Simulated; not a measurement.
InHCl₂O: geometry relaxation

System: InHCl₂O.
Method: B3LYP/def2-SVP, RKS, core potentials def2-SVP.

The geometry comes from this level: PBE0-D4/def2-TZVP.

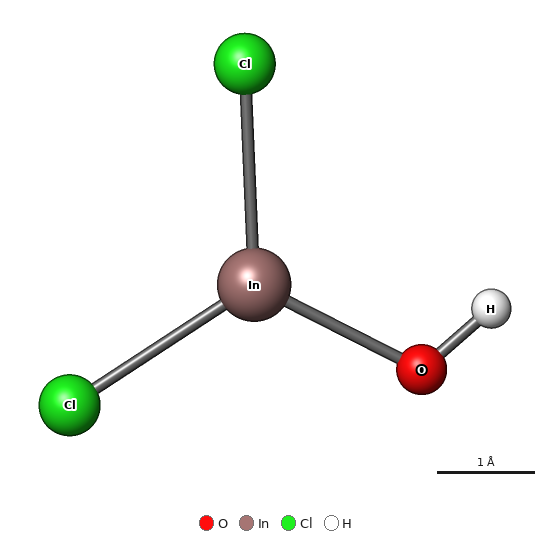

*The structure as given in the input (ball-and-stick view, seen on its broad side). Sticks mark near contacts.*

Results in brief:

```tsv
quantity	value
outcome	converged
total energy	−1186.206548 hartree
basis functions	81
largest force	0.006 eV/Å
SCF solution under orbital rotations	stable
dipole moment	1.63 D
hardware	1 thread of Arm Neoverse V1, 24 GiB of memory available, shared host
wall time	21 s
peak memory	0.17 GiB
```

Input:
```yaml
crystal:
  periodic: [false, false, false]
  atoms:
    - symbol: O
      position_ang: [-0.347800, 1.510200, -0.137200]
    - symbol: In
      position_ang: [-0.087900, -0.432900, -0.100800]
    - symbol: Cl
      position_ang: [1.722600, -1.320600, 1.019900]
    - symbol: Cl
      position_ang: [-1.580600, -1.801600, -1.170600]
    - symbol: H
      position_ang: [0.343600, 1.971200, 0.347200]
basis:
  gaussian:
    orbitals: def2-SVP
hamiltonian:
  xc: {name: B3LYP}
relax: {}
```

Command:
```bash
dft run in.yaml --threads 1 --pin off --max-ram 3480MiB --events-out events.jsonl --progress --plain --runs-dir runs
```

What the program printed:
```
The last accepted step is kept in runs//last_step.txt (removed where the run ends without a failure and the disk answers)
Functional definition: B3LYP
  name "B3LYP"
  parameter a0 = 0.2
  parameter ax = 0.72
  parameter ac = 0.81
  exchange = (1 - a0 - ax)*slater_x + ax*b88_x + a0*exact_x
  correlation = (1 - ac)*vwn_rpa_c + ac*lyp_c
897 factors; integrals over basis functions are off by at most 1.8e-4 eV
mean field evaluation 1: about -32271.5877 eV, gradient 5.8e1 eV
mean field evaluation 2: about -32205.0626 eV, gradient 1.6e2 eV
mean field evaluation 4: about -32277.8681 eV, gradient 1.3e1 eV
mean field evaluation 8: about -32278.2793 eV, gradient 1.1e-1 eV
mean field evaluation 16: about -32278.2793 eV, gradient 2.1e-5 eV
mean field -32278.27931772 eV, -1186.2048859227 hartree, gradient 2.1e-5 eV, S^2 0.000000; 0 other end points of the search recorded, 0 dependent functions left out
the calculation of the forces begins
reference -32278.27956281 eV, -1186.2048949295 hartree; 32, 32 occupied and 49, 49 virtual orbitals, 897 factors
relax step   1: F+E_penalty+E_count = -32278.27931772 eV  Δ(F+E_penalty+E_count) = +0.000e0 eV  max|allowed force component| = 5.418e-1 eV/Å  Δτ_max = 0.0000 Å  (25 SCF iters, accepted)
these checks for a lower state are left out or cut short: starts, cluster_reference, orbital_swaps, neighbouring_geometries, increment
897 factors; integrals over basis functions are off by at most 1.8e-4 eV
mean field -32278.32274606 eV, -1186.2064818846 hartree, gradient 1.3e-5 eV, S^2 0.000000; 0 other end points of the search recorded, 0 dependent functions left out
the calculation of the forces begins
reference -32278.32299261 eV, -1186.2064909451 hartree; 32, 32 occupied and 49, 49 virtual orbitals, 897 factors
relax step   2: F+E_penalty+E_count = -32278.32274606 eV  Δ(F+E_penalty+E_count) = -4.343e-2 eV  max|allowed force component| = 1.196e-1 eV/Å  Δτ_max = 0.0623 Å  (28 SCF iters, accepted)
these checks for a lower state are left out or cut short: starts, cluster_reference, orbital_swaps, neighbouring_geometries, increment
897 factors; integrals over basis functions are off by at most 1.8e-4 eV
mean field -32278.32423305 eV, -1186.2065365306 hartree, gradient 1.0e-5 eV, S^2 0.000000; 0 other end points of the search recorded, 0 dependent functions left out
the calculation of the forces begins
reference -32278.32447949 eV, -1186.2065455871 hartree; 32, 32 occupied and 49, 49 virtual orbitals, 897 factors
relax step   3: F+E_penalty+E_count = -32278.32423305 eV  Δ(F+E_penalty+E_count) = -1.487e-3 eV  max|allowed force component| = 3.557e-2 eV/Å  Δτ_max = 0.0121 Å  (28 SCF iters, accepted)
these checks for a lower state are left out or cut short: starts, cluster_reference, orbital_swaps, neighbouring_geometries, increment
897 factors; integrals over basis functions are off by at most 1.8e-4 eV
mean field evaluation 32: about -32278.3242 eV, gradient 2.0e-1 eV
mean field -32278.32430235 eV, -1186.2065390773 hartree, gradient 1.6e-5 eV, S^2 0.000000; 0 other end points of the search recorded, 0 dependent functions left out
the calculation of the forces begins
reference -32278.32454880 eV, -1186.2065481342 hartree; 32, 32 occupied and 49, 49 virtual orbitals, 897 factors
relax step   4: F+E_penalty+E_count = -32278.32430235 eV  Δ(F+E_penalty+E_count) = -6.930e-5 eV  max|allowed force component| = 5.167e-3 eV/Å  Δτ_max = 0.0024 Å  (22 SCF iters, accepted)
```

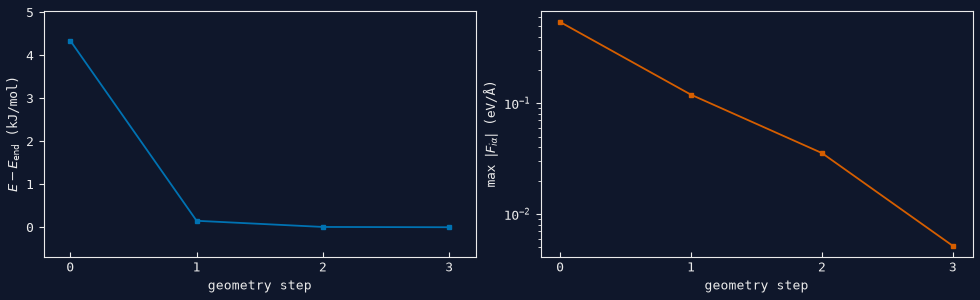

*Progress of the relaxation, step by step (the first geometry is step 0 here and step 1 in the log).*

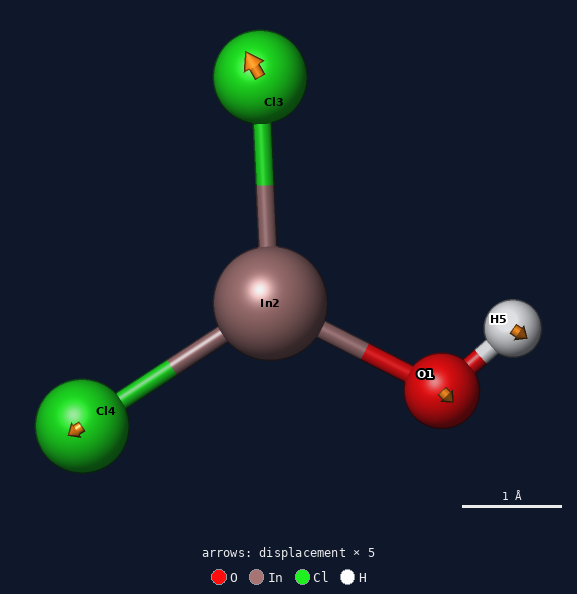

*The starting structure with the displacements as orange arrows, magnified 5 times (ball-and-stick view, seen at a tilt). The two geometries are laid on each other by the best rigid fit.*

Cl3 moves most after the best rigid fit: 0.062 Å. By element the largest moves are Cl 0.062 Å, H 0.037 Å, O 0.034 Å, In 0.013 Å. Distances before and after: In2–Cl4 2.290 → 2.338 Å, In2–Cl3 2.307 → 2.351 Å, O1–In2 1.961 → 1.992 Å, O1–H5 0.962 → 0.969 Å. Over 3 geometry steps the energy falls by 4.34 kJ/mol. The largest force component goes from 0.54 to 0.0052 eV/Å. (Atoms are counted from 1 in the order of the input.)

```
897 factors; integrals over basis functions are off by at most 1.8e-4 eV
mean field -32278.32430235 eV, -1186.2065390773 hartree, gradient 1.6e-5 eV, S^2 0.000000; 1 other end points of the search recorded, 0 dependent functions left out
the calculation of the forces begins
reference -32278.32454880 eV, -1186.2065481342 hartree; 32, 32 occupied and 49, 49 virtual orbitals, 897 factors
Total energy: -32278.32454880 eV, -1186.2065481342 hartree
Atom 0 at    -0.361554     1.540781    -0.143500 Å, force    -0.002607     0.005167    -0.001340 eV/Å
Atom 1 at    -0.077234    -0.430360    -0.093964 Å, force     0.001969    -0.002680     0.001075 eV/Å
Atom 2 at     1.757442    -1.367572     1.039576 Å, force     0.000359     0.000213     0.000257 eV/Å
Atom 3 at    -1.603838    -1.823168    -1.187284 Å, force    -0.001466    -0.001552    -0.001055 eV/Å
Atom 4 at     0.335084     2.006619     0.343673 Å, force     0.001745    -0.001147     0.001064 eV/Å
Dipole moment:     0.184431     0.250047     0.137742 e Å
```

Trajectory as extended XYZ (Å, eV, eV/Å), 4 frames, from step=1 to step=4:
```
5
Properties=species:S:1:pos:R:3:forces:R:3 step=1 energy=-32278.27932
O    -0.3478    1.5102   -0.1372   -0.3482   0.5068  -0.1923
In   -0.0879   -0.4329   -0.1008    0.0504   0.0261   0.0341
Cl    1.7226   -1.3206    1.0199    0.5418  -0.2868   0.3343
Cl   -1.5806   -1.8016   -1.1706   -0.4873  -0.4426  -0.3486
H     0.3436    1.9712    0.3472    0.2434   0.1964   0.1726
5
Properties=species:S:1:pos:R:3:forces:R:3 step=2 energy=-32278.32275
O    -0.3546    1.5377   -0.1392   -0.1196  -0.0022  -0.0781
In   -0.0822   -0.4333   -0.0973    0.0561  -0.1022   0.0292
Cl    1.7644   -1.3596    1.0446   -0.0940   0.0312  -0.0591
Cl   -1.6142   -1.8286   -1.1945    0.0695   0.0612   0.0498
H     0.3366    2.0102    0.3449    0.0880   0.0120   0.0584
5
Properties=species:S:1:pos:R:3:forces:R:3 step=3 energy=-32278.32423
O    -0.3598    1.5394   -0.1425   -0.0356   0.0125  -0.0223
In   -0.0784   -0.4311   -0.0947    0.0217  -0.0185   0.0127
Cl    1.7582   -1.3661    1.0402   -0.0119   0.0032  -0.0075
Cl   -1.6051   -1.8236   -1.1882    0.0001  -0.0001   0.0001
H     0.3350    2.0077    0.3437    0.0257   0.0030   0.0170
5
Properties=species:S:1:pos:R:3:forces:R:3 step=4 energy=-32278.32430
O    -0.3616    1.5408   -0.1435   -0.0026   0.0052  -0.0013
In   -0.0772   -0.4304   -0.0940    0.0020  -0.0027   0.0011
Cl    1.7574   -1.3676    1.0396    0.0004   0.0002   0.0003
Cl   -1.6038   -1.8232   -1.1873   -0.0015  -0.0016  -0.0011
H     0.3351    2.0066    0.3437    0.0017  -0.0011   0.0011
```
